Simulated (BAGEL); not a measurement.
# CH3BrOSi (SMILES CO[Si]Br) at HF/3-21G (density fitting with qzvpp-jkfit)

What is the energy change on altering one bond length of CH3BrOSi at HF/3-21G (density fitting with qzvpp-jkfit)? 

Program for the calculation: BAGEL 1.2.2.

38 further runs of the same task are left out: 6 that didn't finish, 32 set aside as unsound or not needed.

## (1) Starting point

CH3BrOSi: 7 atoms, total charge 0, spin state singlet. SMILES: `CO[Si]Br`. Geometry: relaxed at PBE0-D4/def2-TZVP. This is one conformer, not always the lowest.

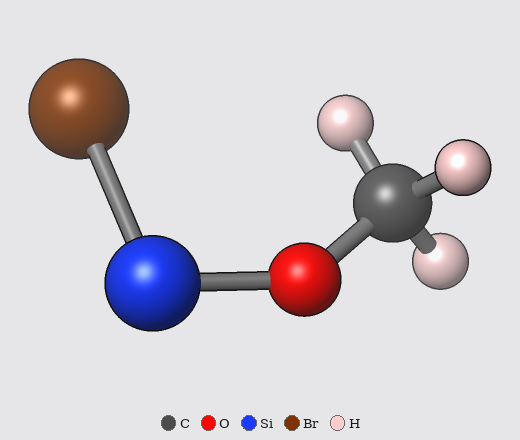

Viewed from a chosen angle; carbon dark grey, oxygen red, silicon blue, bromine brown, hydrogen pink.

## (2) A single-point energy at HF/3-21G (density fitting with qzvpp-jkfit)

Input file input.json:

```json
{ "bagel": [

{
  "title": "molecule",
  "basis": "3-21g",
  "df_basis": "qzvpp-jkfit",
  "angstrom": true,
  "geometry": [
    { "atom": "C", "xyz": [   -0.028500,    0.839700,   -0.188700 ] },
    { "atom": "O", "xyz": [    0.687800,   -0.287000,   -0.649700 ] },
    { "atom": "Si", "xyz": [    0.777700,   -1.873600,   -0.330500 ] },
    { "atom": "Br", "xyz": [   -0.753900,   -2.160200,    1.357700 ] },
    { "atom": "H", "xyz": [    0.683600,    1.585500,    0.168600 ] },
    { "atom": "H", "xyz": [   -0.594400,    1.260500,   -1.021500 ] },
    { "atom": "H", "xyz": [   -0.711200,    0.567100,    0.618500 ] }
  ]
},
{ "title": "hf" },
{ "title": "print", "file": "orbitals.molden", "orbitals": true }

]}
```

On the command line:

```sh
BAGEL_NUM_THREADS=1 BAGEL input.json > input.out
```

The log of the run:

```text
* using 1 threads per process

  ===============================================================
  ===============================================================

  *** Geometry ***

  { "atom" : "C", "xyz" : [     -0.053857,      1.586803,     -0.356591 ] },
  { "atom" : "O", "xyz" : [      1.299754,     -0.542351,     -1.227755 ] },
  { "atom" : "Si", "xyz" : [      1.469640,     -3.540591,     -0.624554 ] },
  { "atom" : "Br", "xyz" : [     -1.424665,     -4.082186,      2.565681 ] },
  { "atom" : "H", "xyz" : [      1.291817,      2.996161,      0.318608 ] },
  { "atom" : "H", "xyz" : [     -1.123253,      2.382000,     -1.930355 ] },
  { "atom" : "H", "xyz" : [     -1.343973,      1.071664,      1.168796 ] },

  Number of auxiliary basis functions:      600

  Since a DF basis is specified, we compute 2- and 3-index integrals:
    o Being stored without compression. Storage requirement is 0.017 GB

  Number of basis functions:       59
  Number of electrons      :       66

    * METHOD: MOLECULE                             0.26

  *** RHF ***

  === Nuclear Repulsion ===
   300.9956062340

      * DIIS with orbital gradients will be used.

  === RHF iteration (3-21g) ===
      0      -2961.24489114          0.01740348           0.09
      1      -2961.31316504          0.01197880           0.08
      2      -2961.34625055          0.00120055           0.08
      3      -2961.34706534          0.00031278           0.09
      4      -2961.34715431          0.00008013           0.08
      5      -2961.34716466          0.00001613           0.09
      6      -2961.34716498          0.00000527           0.08
      7      -2961.34716501          0.00000174           0.08
      8      -2961.34716501          0.00000042           0.08
      9      -2961.34716501          0.00000018           0.09
     10      -2961.34716501          0.00000006           0.09
     11      -2961.34716501          0.00000002           0.08
     12      -2961.34716501          0.00000001           0.08
    * SCF iteration converged.

    * Permanent dipole moment:
           (   -0.208522,    -0.871475,     0.446691) a.u.

    * METHOD: HF                                   1.31

    * METHOD: PRINT                                0.01

  ===============================================================
```

Wall time 1.8 s (1 thread of Arm Neoverse V2, shared host); peak memory 0.12 GiB.

## (3) The distorted shape

Input file calc.json:

```json
{ "bagel" : [

{
  "title" : "molecule",
  "basis" : "3-21g",
  "df_basis" : "qzvpp-jkfit",
  "angstrom" : true,
  "geometry" : [
    { "atom" : "C", "xyz" : [    0.201248,    0.882692,   -0.441939 ] },
    { "atom" : "O", "xyz" : [    0.917548,   -0.244008,   -0.902939 ] },
    { "atom" : "Si", "xyz" : [    1.007448,   -1.830608,   -0.583739 ] },
    { "atom" : "Br", "xyz" : [   -0.753900,   -2.160200,    1.357700 ] },
    { "atom" : "H", "xyz" : [    0.913348,    1.628492,   -0.084639 ] },
    { "atom" : "H", "xyz" : [   -0.364652,    1.303492,   -1.274739 ] },
    { "atom" : "H", "xyz" : [   -0.481452,    0.610092,    0.365261 ] }
  ]
},
{
  "title" : "hf",
  "charge" : 0
},
{
  "title" : "print",
  "file" : "orbitals.molden",
  "orbitals" : true
}

]}
```

On the command line:

```sh
BAGEL_NUM_THREADS=1 BAGEL calc.json > calc.out
```

The log of the run:

```text
* using 1 threads per process

  ===============================================================
  ===============================================================

  *** Geometry ***

  { "atom" : "C", "xyz" : [      0.380304,      1.668046,     -0.835144 ] },
  { "atom" : "O", "xyz" : [      1.733914,     -0.461108,     -1.706307 ] },
  { "atom" : "Si", "xyz" : [      1.903801,     -3.459348,     -1.103107 ] },
  { "atom" : "Br", "xyz" : [     -1.424665,     -4.082186,      2.565681 ] },
  { "atom" : "H", "xyz" : [      1.725978,      3.077404,     -0.159945 ] },
  { "atom" : "H", "xyz" : [     -0.689092,      2.463243,     -2.408908 ] },
  { "atom" : "H", "xyz" : [     -0.909812,      1.152907,      0.690243 ] },

  Number of auxiliary basis functions:      600

  Since a DF basis is specified, we compute 2- and 3-index integrals:
    o Being stored without compression. Storage requirement is 0.017 GB

  Number of basis functions:       59
  Number of electrons      :       66

    * METHOD: MOLECULE                             0.26

  *** RHF ***

  === Nuclear Repulsion ===
   279.5094244276

      * DIIS with orbital gradients will be used.

  === RHF iteration (3-21g) ===
      0      -2961.23088345          0.01767356           0.08
      1      -2961.31208173          0.01233697           0.08
      2      -2961.34784334          0.00129118           0.08
      3      -2961.34879596          0.00038965           0.08
      4      -2961.34893537          0.00009698           0.08
      5      -2961.34895233          0.00002132           0.08
      6      -2961.34895307          0.00000690           0.08
      7      -2961.34895313          0.00000250           0.08
      8      -2961.34895314          0.00000060           0.08
      9      -2961.34895314          0.00000024           0.08
     10      -2961.34895314          0.00000012           0.08
     11      -2961.34895314          0.00000003           0.08
     12      -2961.34895314          0.00000001           0.08
     13      -2961.34895314          0.00000000           0.08
    * SCF iteration converged.

    * Permanent dipole moment:
           (   -0.762349,    -1.004060,     1.064699) a.u.

    * METHOD: HF                                   1.33

    * METHOD: PRINT                                0.01

  ===============================================================
```

Wall time 1.8 s (1 thread of Arm Neoverse V2, shared host); peak memory 0.12 GiB.

## (4) Results

Level: HF/3-21G (density fitting with qzvpp-jkfit).

| quantity | value |
| --- | --- |
| first shape: total energy | -2961.34717 Eh |
| first shape: dipole moment | 2.54 D |
| first shape: HOMO energy | -9.53 eV |
| first shape: LUMO energy | 1.03 eV |
| first shape: HOMO–LUMO gap | 10.56 eV |
| distorted shape: total energy | -2961.34895 Eh |
| distorted shape: dipole moment | 4.19 D |
| distorted shape: HOMO energy | -9.55 eV |
| distorted shape: LUMO energy | 0.52 eV |
| distorted shape: HOMO–LUMO gap | 10.07 eV |
| energy change with the Si3–Br4 bond stretched from 2.297 to 2.642 Å | -0.049 eV |

With the Si3–Br4 bond stretched from 2.297 to 2.642 Å the energy falls by 0.05 eV (1.1 kcal/mol). The first shape isn't relaxed at this level, so the change isn't measured from a minimum.
